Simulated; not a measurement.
# Sr chain started as a dimerised line: one chain at several levels of theory, part 3 of 3

Aim: how far do the period, the moment and the conductance of the Sr chain started as a dimerised line depend on the functional, the datasets and spin-orbit coupling, and at what cost?

DFT PBE, plane waves, PAW; relaxation of a chain's period (the session's first sound run).

So far, conductance of the lead as this run defines it (G₀): step 3 (bands of the perfect wire, level PBE, k-mesh 1×1×9) 0.00239; step 5 (PBEsol, another cell) 0.00271; step 7 (LDA, another cell, k-mesh 1×1×10) 4.4e-4.

In doubt: too few empty bands were carried (steps 2, 4, 6, 9, 10), so the values of those runs are not to be relied on.

## (9) The relaxed wire, cutoff 690 eV

This step: DFT PBE, plane waves, PAW (JTH); relaxation of a chain's period.

The same functional on other atomic datasets tests how far the result hangs on the treatment of the cores. Against the first PBE run of this kind, the cutoff is 690 eV against 420.

Contents of input.yaml:

```yaml
crystal:
  lattice:
    - [12.0, 0.0, 0.0]
    - [0.0, 12.0, 0.0]
    - [0.0, 0.0, 7.41]
  atoms:
    - { symbol: Sr, position: [0.5, 0.5, 0.0], spin: 0.5 }
    - { symbol: Sr, position: [0.5, 0.5, 0.45], spin: 0.5 }
magnetization:
  spin_polarized: true
kpoints:
  mp_grid: { grid: [1, 1, 11] }
scf:
  occupations: { method: fermi_dirac, width: 0.05 }
hamiltonian:
  xc: pbe
  pseudopotentials: { kind: paw, source: jth }
relax:
  cell: { fix: [a, b, alpha, beta, gamma] }
  max_steps: 60
```

On the command line:

```
> dft run input.yaml --threads 8 --pin off --max-ram 16384MiB --backend cpu --events-out ev --progress --plain --runs-dir out
```

Numbers of over 12 decimals in the logs are rounded to 6 here.

The program printed:

```text
[...]
k-point 5 ↓: bands = [... 6 lower, -21.7003, -21.6927, -3.0403, -2.8273, -0.9650, -0.9650, -0.9606, -0.9606, ... 1 higher]
--- Relaxed structure (6 steps of the walk, 6 accepted, 1 SCFs on fresh bases) ---
[...]
cell:  # Å, volume = 1295.7407 Å³
    - [12.0, 0.0, 0.0]
    - [0.0, 12.0, 0.0]
    - [0.0, 0.0, 8.998199]
  atoms:
    - { symbol: Sr, position: [0.5, 0.5, -0.025034] }
    - { symbol: Sr, position: [0.5, 0.5, 0.475034] }
[key lines of the parts left out:]
SCF converged after 7 iterations
Magnetization: -0.0000 μB (10.0000 up, 10.0000 down)
Free energy (F): -7078.957499 eV
Fermi energy:    -1.441388 eV
P = ⅓ Tr σ = -0.0030 GPa (-0.030 kbar)
```

Run time: 45 s. Hardware: 8 threads of Arm Neoverse V2, shared host; peak memory 3 GiB.

Step by step:

```csv
step,energy less that of the first step (eV),largest force component (eV/Å),pressure (GPa),volume (Å³)
1,0.0000,0.9009,0.21,1067.04
2,-0.1355,0.5667,0.18,1083.55
3,-0.3465,0.1062,0.13,1136.22
4,-0.4698,0.0327,0.09,1189.04
5,-0.5405,0.0008,0.04,1242.39
6,-0.5620,0.0006,0.00,1295.74
7*,-0.5647,0.0006,0.00,1295.74
```

Relaxation steps marked * repeat the geometry before them on a plane-wave basis chosen anew for their cell, so energy and pressure can jump there.

Forces are held to the 16 operations that the run works with; a distortion that breaks them can't arise in this run.

```csv
cell as run,before,after,change
c (Å),7.410,8.998,+21.4 %
```

The atoms that moved most (Å, along periodic axes as changes of fractional coordinates times the final cell, across vacuum about the mean position):

```csv
atom,dx,dy,dz,length
Sr1,0.000,0.000,-0.225,0.225
Sr2,0.000,0.000,0.225,0.225
```

The relaxed structure:

```
Sr
1.0
    12.00000    0.00000    0.00000
     0.00000   12.00000    0.00000
     0.00000    0.00000    8.99820
Sr
2
Direct
  0.50000 0.50000 0.97497
  0.50000 0.50000 0.47503
```

The cell's length comes to 8.998 Å, +0.0 % against the first run, with no moment. The two atoms stand evenly on a line, so the true period is half of it. That is +21 % against the start, more than a small adjustment.

## (10) The relaxed wire

This step: DFT PBE, plane waves, PAW; relaxation of a chain's period.

No moment formed, so a run without spin should agree; this checks it and saves time.

input.yaml, the sections that differ from step 9:

```yaml
crystal:
  lattice:
    - [12.0, 0.0, 0.0]
    - [0.0, 12.0, 0.0]
    - [0.0, 0.0, 7.41]
  atoms:
    - { symbol: Sr, position: [0.5, 0.5, 0.0] }
    - { symbol: Sr, position: [0.5, 0.5, 0.45] }
hamiltonian:
  xc: pbe
# kpoints, scf, relax: as in step 9
# magnetization: removed
```

The program printed:

```text
[...]
Crystal: 2 atoms, lattice volume = 1067.040 Å³
Basis set: ecut = 420 eV, 20841 PW (Γ), exchange–correlation on 162×162×100 points (8 copies of the dense FFT grid, shifted against one another)
Bands: 14, of which v1, the nominal top of the filled ones, is band 10 counted from 1 (9 counted from 0)
Symmetry: 16 space group operations
[...]
k-points: 6 of 11
[...]
k-point 5: bands = [... 6 lower, -21.6952, -21.6876, -3.0395, -2.8260, -0.9659, -0.9659, -0.9597, -0.9597]
--- Relaxed structure (6 steps of the walk, 6 accepted, 1 SCFs on fresh bases) ---
[...]
cell:  # Å, volume = 1295.2117 Å³
    - [12.0, 0.0, 0.0]
    - [0.0, 12.0, 0.0]
    - [0.0, 0.0, 8.994526]
  atoms:
    - { symbol: Sr, position: [0.5, 0.5, -0.025245] }
    - { symbol: Sr, position: [0.5, 0.5, 0.475245] }
[key lines of the parts left out:]
SCF converged after 6 iterations
Free energy (F): -7085.711247 eV
Fermi energy:    -1.438719 eV
P = ⅓ Tr σ = -0.0024 GPa (-0.024 kbar)
```

The job ended after 7.9 s (8 threads; peak memory 1.2 GiB; 55 s of CPU time).

The cell's length comes to 8.995 Å, -0.0 % against the first run, with spin left out. The two atoms stand evenly on a line, so the true period is half of it. That is +21 % against the start, more than a small adjustment.

## (11) Comparing the runs

Times are for 8 threads of Arm Neoverse V2, shared host. The series side by side:

```csv
no.,level,cell length along the wire (Å),time,memory (GiB)
1,PBE,8.998,21 s,1.5
2,PBEsol,8.907,21 s,1.5
3,LDA,8.793,18 s,1.3
4,"PBE, JTH files",8.998,45 s,3.0
5,"PBE, no spin",8.995,7.9 s,1.2
```

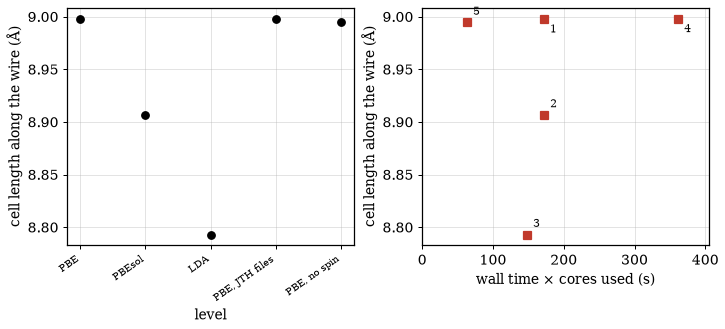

The series as plots; the last panel sets the first result against cost, with the runs numbered as in the table.

## (12) A varied input: output.transmission.temperature = 77.0

This step: DFT PBE, plane waves, PAW; channels and complex bands of a perfect chain; changed: output.transmission.temperature = 77.0.

The atoms of the run on the perfect lead (PBE) are kept and the input is varied, to see whether the result depends on it. The ELF is not written this time.

Contents of input.yaml:

```yaml
crystal:
  lattice:
    - [12.0, 0.0, 0.0]
    - [0.0, 12.0, 0.0]
    - [0.0, 0.0, 8.997874001]
  atoms:
    - { symbol: Sr, position: [0.5, 0.5, 0.974978257] }
    - { symbol: Sr, position: [0.5, 0.5, 0.475021743] }
kpoints:
  mp_grid: { grid: [1, 1, 9] }
  band_path: { path: ["Γ", Z], npoints: 60 }
scf:
  occupations: { method: fermi_dirac, width: 0.05 }
hamiltonian:
  xc: pbe
output:
  transmission:
    e_range: [-2, 2]
    de: 0.035
    kmesh: [1, 1]
    reduced_basis: true
    leads: [[0, 0]]
    temperature: 77.0
  dos: { projected: true, e_range: [-6, 4] }
  write_potential: true
  write_density: true
  volumetric_format: npy
```

The program printed:

```text
[...]
Crystal: 2 atoms, lattice volume = 1295.694 Å³
Basis set: ecut = 420 eV, 25287 PW (Γ)
Bands: 14, of which v1, the nominal top of the filled ones, is band 10 counted from 1 (9 counted from 0)
Symmetry: 16 space group operations
[...]
k-points: 5 of 9
[...]
SCF iter   1: F=—  HF=-7085.707424 eV  |F-HF|=—  |Δ(HF+E_count)|=         —  Δρ=3.51e-4  dr2=1.53e-3  ethr=1.77e-3  ⟨swp⟩=10.2  Hψ=605  notcnv=0
[...]
SCF iter   6: F=-7085.710905 eV  HF=-7085.710905 eV  |F-HF|=1.38e-8  |Δ(HF+E_count)|=   2.67e-7  Δρ=5.70e-7  dr2=1.46e-8  ethr=5.00e-10  ⟨swp⟩=4.8  Hψ=287  notcnv=0
SCF 1 converged in 6 iterations: F = -7085.710905 eV  dr2 = 1.46e-8
[...]
transmission: 12 of 72 steps passed
transmission: 24 of 72 steps passed
[...]
transmission: 72 of 72 steps passed
[...]
SCF converged after 6 iterations
Free energy (F): -7085.710905 eV
[...]
Internal energy: -7085.707278 eV  (E = F + TS)
E sigma→0 (E₀):  -7085.709091 eV
Entropy (-TS):   -0.003627 eV (-1.814 meV/atom)
Fermi energy:    -1.439186 eV
[...]
--- Band table (eV; the first three rows and the last of 5) ---
  k-point 0: bands = [... 6 lower, -21.7186, -21.6653, -3.5552, -1.6092, -1.2615, -1.0246, -1.0246, -0.9913]
  k-point 1: bands = [... 6 lower, -21.7170, -21.6669, -3.5232, -1.8332, -1.0645, -1.0186, -1.0186, -0.9872]
  k-point 2: bands = [... 6 lower, -21.7124, -21.6716, -3.4281, -2.1699, -1.0025, -1.0025, -0.9768, -0.9768]
  k-point 4: bands = [... 6 lower, -21.6967, -21.6874, -3.0616, -2.8011, -0.9662, -0.9662, -0.9603, -0.9603]
--- Transmission ---
  basis      : 1265 plane waves across, 12 finite elements along
  points     : 1, standing for a mesh of 1 x 1
[...]
crystal 0  : Sr2, at the sites [0, 0], period 8.9979 Å: whole cells are its period
[...]
channels       : 0.000000e0 a spin
    conductance    : none, the energies end too early or step too widely for 77 K: set another output.transmission.e_range or a lower de, or, where they end at an eighth of basis.ecutwfc, a higher one
    slowest decay  : 0.0385 /Å at (0.0000, 0.0000)
```

The job ended after 73 s (8 threads; peak memory 1.9 GiB).

This step gave:

| Quantity | Value |
| --- | --- |
| energy at zero smearing | -7085.7091 eV |
| slowest decay in the lead at the energy nearest the Fermi level | 0.0385 Å⁻¹ |
| band gap | 0.3477 eV |

Open channels of the lead, one spin against energy, zero at the Fermi level:

```csv
energy (eV),"open channels of the lead, one spin"
-2.000,1
-1.510,1
-0.985,1
-0.495,1
-0.005,0
0.485,1
1.010,2
1.500,0
```

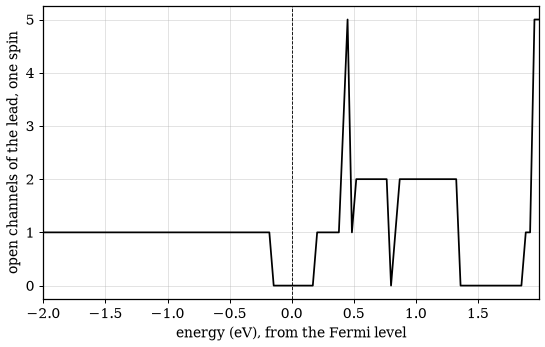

Open channels of the lead, one spin, plotted against energy.

It took 73 s against 3.1 min for the run it varies; the program gives no conductance for this window, step and temperature, so that result is lost.

The slowest decay in the lead at the energy nearest the Fermi level and band gap stay within 0.2 % plus 0.001 of the run it varies.

## (13) A repeat with changed settings

This step: DFT PBE, plane waves, PAW; channels and complex bands of a perfect chain; changed: output.transmission.reduced_basis = false.

The atoms of the run on the perfect lead (PBE) are kept and the input is varied, to see whether the result depends on it. The ELF is not written this time.

Changes to input.yaml since step 12:

```diff
@@ -20,5 +20,4 @@
     kmesh: [1, 1]
-    reduced_basis: true
+    reduced_basis: false
     leads: [[0, 0]]
-    temperature: 77.0
   dos: { projected: true, e_range: [-6, 4] }
```

The program printed:

```text
Engine: dft, aarch64-unknown-linux-gnu
Pseudopotentials: kind: paw
Pseudopotential: Sr, paw, valence charge 10, recommended cutoff 420 eV (normal), Sr.paw
Functional definition: PBE
  parameter kappa = 0.804
  parameter beta = 0.066725
  exchange = pbe_x(kappa = kappa, mu = beta*pi^2/3)
  correlation = pbe_c(beta = beta)
Crystal: 2 atoms, lattice volume = 1295.694 Å³
Basis set: ecut = 420 eV, 25287 PW (Γ)
Bands: 14, of which v1, the nominal top of the filled ones, is band 10 counted from 1 (9 counted from 0)
Symmetry: 16 space group operations
Space group: P4/mmm (ITA 123), of the structure as read, at distance tolerance 1.1e-4 Å
k-points: 5 of 9
Non-local potential: Sr, projectors of the file, l = 0: 3, l = 1: 2, l = 2: 2
PAW form: soft (Blöchl's): semilocal exchange-correlation on the pseudo side does not see the compensation charge
PAW one-centre angular grid: Sr, 110 points (default); XC on 64 Gauss nodes
Initial density: superposition of atomic densities (neutral atoms: chi_scale 0, normalization atom), corrected by the library's trained network
Initial wavefunctions: pseudopotential atomic-orbital guess
Functional: x = pbe(κ = 0.804, μ = 0.219515), c = pbe(β = 0.066725)
SCF iter   1: F=—  HF=-7085.707424 eV  |F-HF|=—  |Δ(HF+E_count)|=         —  Δρ=3.51e-4  dr2=1.53e-3  ethr=1.77e-3  ⟨swp⟩=10.2  Hψ=605  notcnv=0
preconditioner: auto → Resta (q_TF=auto, 1.361 Å⁻¹)  ε∞=2.3  [insulator: Δε(μ)=0.343 eV  Ē_g=1.800 eV  σ=0.050 eV  W_gap=0.94  n_scr=46 (ndim 8)  ℏωp=2.1 eV  f_vac=0.699  D(μ)=0.30/eV (n_scr^D=0)  ε∞_Penn≈2.3  vacuum switching on, ρ_ref=2.3e-4 e/Å³]
SCF iter   2: F=—  HF=-7085.709875 eV  |F-HF|=—  |Δ(HF+E_count)|=   2.45e-3  Δρ=1.91e-4  dr2=2.86e-4  ethr=7.66e-6  ⟨swp⟩=3.0  Hψ=202  notcnv=0
SCF iter   3: F=—  HF=-7085.710628 eV  |F-HF|=—  |Δ(HF+E_count)|=   7.53e-4  Δρ=5.49e-5  dr2=3.70e-5  ethr=1.43e-6  ⟨swp⟩=2.0  Hψ=96  notcnv=0
SCF iter   4: F=—  HF=-7085.710904 eV  |F-HF|=—  |Δ(HF+E_count)|=   2.76e-4  Δρ=8.94e-6  dr2=1.80e-6  ethr=1.85e-7  ⟨swp⟩=3.4  Hψ=154  notcnv=0
SCF iter   5: F=—  HF=-7085.710905 eV  |F-HF|=—  |Δ(HF+E_count)|=   6.66e-7  Δρ=4.13e-6  dr2=3.13e-7  ethr=9.00e-9  ⟨swp⟩=3.8  Hψ=156  notcnv=0
SCF iter   6: F=-7085.710905 eV  HF=-7085.710905 eV  |F-HF|=1.38e-8  |Δ(HF+E_count)|=   2.67e-7  Δρ=5.70e-7  dr2=1.46e-8  ethr=5.00e-10  ⟨swp⟩=4.8  Hψ=287  notcnv=0
SCF 1 converged in 6 iterations: F = -7085.710905 eV  dr2 = 1.46e-8
[...]
NSCF: frozen V_eff on 61 k-points
transmission: 16 of 16 steps passed
```

Run time: 77 min. Hardware: 8 threads; peak memory 14 GiB.

The run was cut off at the time limit after its SCF cycle had converged; no result of it is taken.

## (14) Results

```json
{"cell length, PBE": "8.998 Å", "cell length, PBEsol": "8.907 Å", "cell length, LDA": "8.793 Å", "cell length, PBE, JTH files": "8.998 Å", "cell length, PBE, no spin": "8.995 Å", "conductance, PBE": "0.00239 G₀", "gap, PBE": "0.348 eV", "conductance, PBEsol": "0.00271 G₀", "gap, PBEsol": "0.341 eV", "conductance, LDA": "4.4e-4 G₀", "gap, LDA": "0.438 eV"}
```

What this shows: Under PBE the cell's length is 9.00 Å, no moment survives, and a gap of 0.35 eV makes it a semiconductor. The cell's length spans 2.3 % over the functionals, shortest under LDA and longest under PBE. At the relaxed period the wire is gapped under every functional, from 0.34 eV (PBEsol) to 0.44 eV (LDA). Weak screening in one dimension makes quasiparticle gaps larger than the semilocal gaps, as a rule. At the relaxed period it is a straight line with bonds of 4.50 Å, as the straight start enforces by symmetry. Transport is coherent and elastic here: the atoms are frozen, so scattering by vibrations plays no part.

[Logs are printed without paths, hosts, clocks, repeated set-up lines and the standing remarks that a program may print on its own settings, such as how far it seeks lower states.]

[Hosts, paths, dates, database ids (printed as entryN), source tags and the programs' standing remarks are cut or masked in the printed files.]
